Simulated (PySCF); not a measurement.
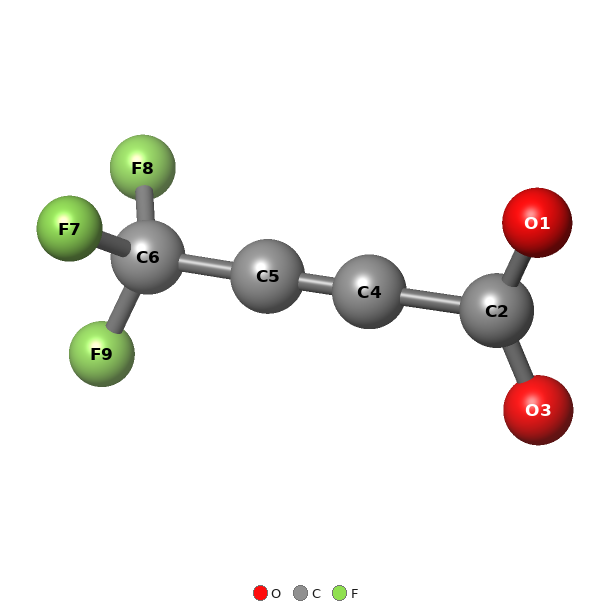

Charge −1, singlet. The computed structure is the end point of a PBE0-D3(BJ)/def2-SVP optimisation. No frequency run is at hand to confirm it as a minimum. Properties computed with B3LYP/pcJ-1 indirect spin-spin coupling, non-relativistic, gas phase (PySCF 2.14.0). Isotopes: 13C, 19F, 17O.

Give the spin–spin coupling constants of these pairs, with the number of bonds between them: C6/F9, O1/C4, C2/C5, C5/F8, C5/F9, C5/F7, F7/F9, F8/F9, C2/C6.

```
  pair  bonds apart  J (Hz)
C6, F9            1  −314.8
O1, C4            2   −17.3
C2, C5            2     9.7
C5, F8            2    51.0
C5, F9            2    51.8
C5, F7            2    51.9
F7, F9            2    82.0
F8, F9            2    82.7
C2, C6            3     1.4
```

Density functionals are unreliable for couplings to fluorine, so those rows may be far off.

The B3LYP/pcJ-1 indirect spin-spin coupling run behind this (9 atoms in its input) needed 75 s (wall time) on one thread of Arm Neoverse V1, with a peak memory of 0.94 GiB. The host was shared, so the time is rough.
